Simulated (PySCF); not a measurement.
# NMR shielding calculation of C3H7FOSi

The run: NMR shielding calculation of C3H7FOSi. Method and program: GIAO PBE0/pcSseg-1 NMR shielding, non-relativistic, gas phase (PySCF 2.14.0).

The geometry comes from this level: GFN2-xTB. Figures and captions count atoms from 1; the log counts them from 0 in places.

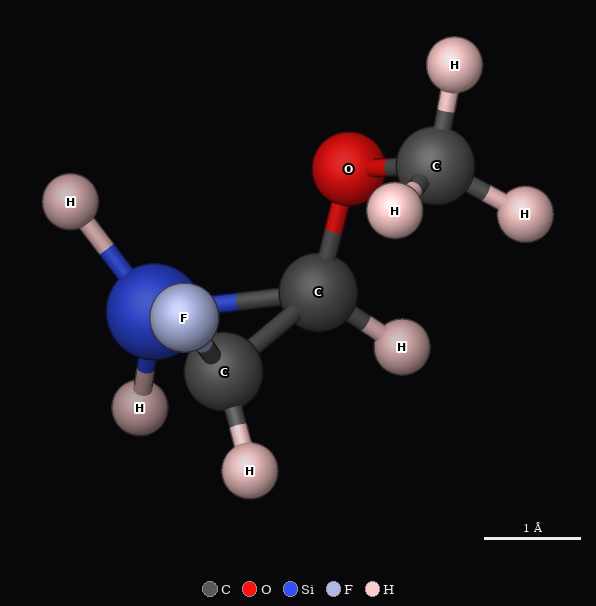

Figure 1. The structure as given in the input (ball-and-stick view, seen at a tilt). Bond lengths as drawn: C–C 1.54 Å, C–F 1.37 Å, C–H 1.09 to 1.10 Å, C–O 1.39 to 1.41 Å, C–Si 1.90 Å and H–Si 1.44 to 1.45 Å.

The input
```
{"job": {"kind": "nmr", "xc": "PBE0", "basis": "pcSseg-1"}, "charge": 0, "multiplicity": 1}
C      1.993207    -0.287526    -0.214139
O      0.936528    -0.238011     0.721945
C     -0.139609     0.547590     0.312459
Si    -1.832555     0.045038     1.004819
C     -1.103509    -0.027338    -0.748367
F     -0.760987    -1.239726    -1.293397
H      1.678456    -0.751178    -1.153268
H      2.777933    -0.888799     0.241008
H      2.375109     0.720276    -0.421033
H      0.136851     1.589899     0.129933
H     -2.806756     1.095320     1.234399
H     -1.870143    -1.207614     1.723188
H     -1.388912     0.642556    -1.555276
```

The first line tells a small driver script what to run in PySCF; the rest is the geometry in Å.

Run on 1 CPU thread, shared host.

Launched with:
```bash
OMP_NUM_THREADS=1 python <driver script> task.json out
```

Log
```
coarse grid: 11400 points
cycle   1  E = -582.3953448042  dE =  6.927e-01  |g| = 6.211e-01  |ddm| = 3.176e+00
cycle   2  E = -582.3173881313  dE =  7.796e-02  |g| = 9.261e-01  |ddm| = 1.333e+00
cycle   3  E = -582.4648766161  dE = -1.475e-01  |g| = 6.735e-02  |ddm| = 8.645e-01
cycle   4  E = -582.4655160531  dE = -6.394e-04  |g| = 3.230e-02  |ddm| = 7.234e-02
cycle   5  E = -582.4657407935  dE = -2.247e-04  |g| = 9.509e-03  |ddm| = 3.876e-02
cycle   6  E = -582.4657606166  dE = -1.982e-05  |g| = 1.577e-03  |ddm| = 1.083e-02
cycle   7  E = -582.4657611751  dE = -5.585e-07  |g| = 4.657e-04  |ddm| = 1.598e-03
final grid: 105968 points
cycle   8  E = -582.5186265674  dE = -2.439e-05  |g| = 1.086e-02  |ddm| = 1.938e-02
cycle   9  E = -582.5185993426  dE =  2.722e-05  |g| = 1.629e-02  |ddm| = 1.697e-02
cycle  10  E = -582.5186487077  dE = -4.937e-05  |g| = 1.128e-03  |ddm| = 1.098e-02
cycle  11  E = -582.5186489871  dE = -2.793e-07  |g| = 2.084e-04  |ddm| = 1.185e-03
cycle  12  E = -582.5186489963  dE = -9.254e-09  |g| = 5.328e-05  |ddm| = 2.058e-04
cycle  13  E = -582.5186489969  dE = -5.579e-10  |g| = 2.179e-05  |ddm| = 7.237e-05
```

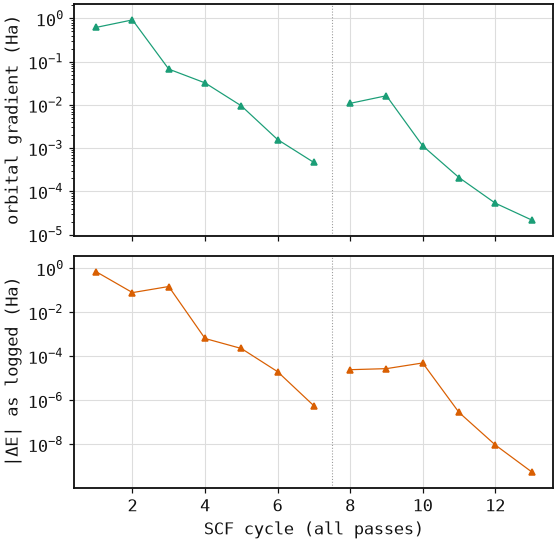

Figure 2. Convergence of the self-consistent field: orbital gradient and size of the energy change against the SCF cycle. The dotted line marks the change from a coarse to the final integration grid. The first 7 cycles use a coarse grid, the final grid takes over at cycle 8, and the field converges after 13 cycles in all.

```
converged SCF energy = -582.5186489969

GIAO shielding tensors (ppm)
atom      isotropic    diamagn.    paramagn.     s11        s22        s33       span
  0 C      122.896     245.665    -122.770     91.237     93.717    183.733     92.497
  1 O      321.729     393.824     -72.094    300.089    324.589    340.510     40.421
  2 C      126.077     250.008    -123.932     81.782    102.408    194.040    112.258
  3 Si     493.198     880.645    -387.446    392.697    410.528    676.370    283.673
  4 C      105.765     246.790    -141.024     43.523     84.210    189.564    146.041
  5 F      455.876     472.973     -17.097    418.991    444.662    503.975     84.984
  6 H       27.847      30.332      -2.485     22.669     27.471     33.401     10.731
  7 H       27.834      28.817      -0.983     23.941     24.951     34.611     10.670
  8 H       28.369      29.549      -1.180     24.462     26.278     34.365      9.903
  9 H       28.244      31.450      -3.207     23.982     27.181     33.568      9.586
 10 H       29.104      29.285      -0.181     24.104     25.845     37.363     13.259
 11 H       28.565      29.782      -1.217     23.744     27.531     34.420     10.676
 12 H       26.535      30.084      -3.549     22.987     26.160     30.458      7.471
```

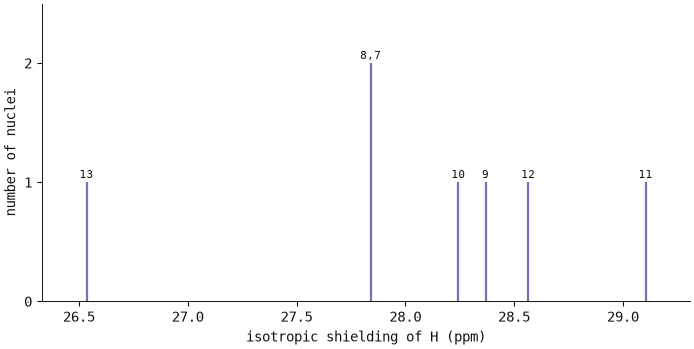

Figure 3. Isotropic shieldings of the hydrogen nuclei in this fixed geometry, labelled by atom number; shielding grows to the right, so chemical shift grows to the left. The least shielded is H13 (26.5 ppm), the most shielded H11 (29.1 ppm).

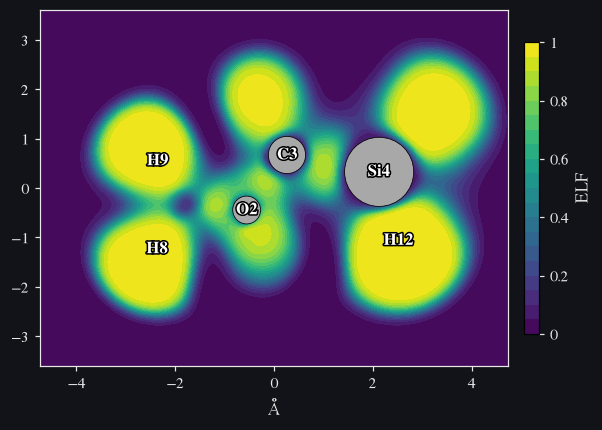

Figure 4. Electron localisation function on the plane of atoms C3, Si4 and H12. Grey discs, where drawn, cover atomic cores. Atoms in the plane: O, C, Si and H. C–O (1.39 Å): the ELF peaks at about 0.90 between the atoms, which marks a polar covalent bond. C–Si (1.90 Å): the ELF peaks at about 0.90 between the atoms, which marks a shared electron pair. Si–H (1.44 Å): the ELF climbs to about 1 towards the hydrogen, as it does in any bond to H.

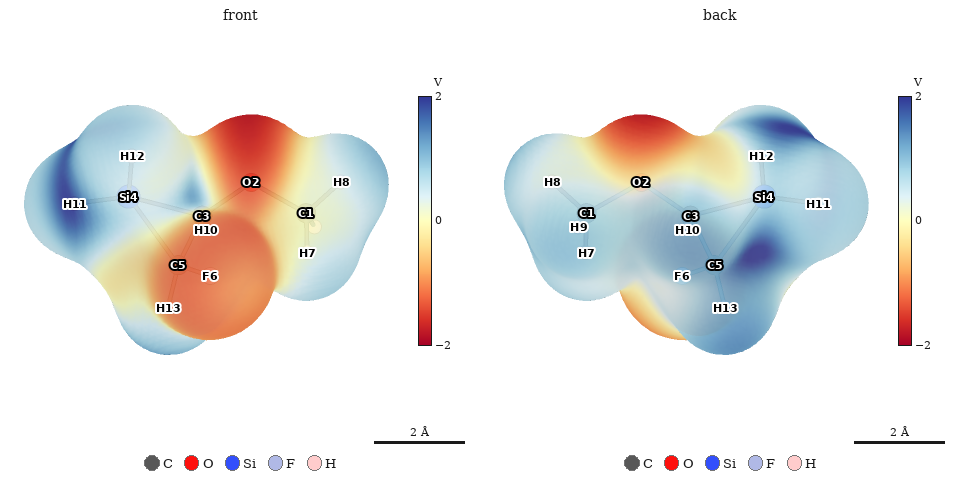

Figure 5. The molecular electrostatic potential painted on the density surface at 0.004 e/bohr³, seen face on and from behind; red is negative and blue positive. Its dipole moment is 1.70 D.

Summary

```tsv
quantity	value
outcome	converged
total energy	−582.518649 hartree
HOMO	−6.85 eV
LUMO	0.05 eV
dipole moment	1.70 D
isotropic shielding, C	105.8 to 126.1 ppm
isotropic shielding, O	321.7 ppm
isotropic shielding, Si	493.2 ppm
isotropic shielding, F	455.9 ppm
isotropic shielding, H	26.5 to 29.1 ppm
wall time	9.9 s
peak memory	0.7 GiB
```

Hardware: one thread of AMD EPYC 9R45. The machine was shared with other jobs.
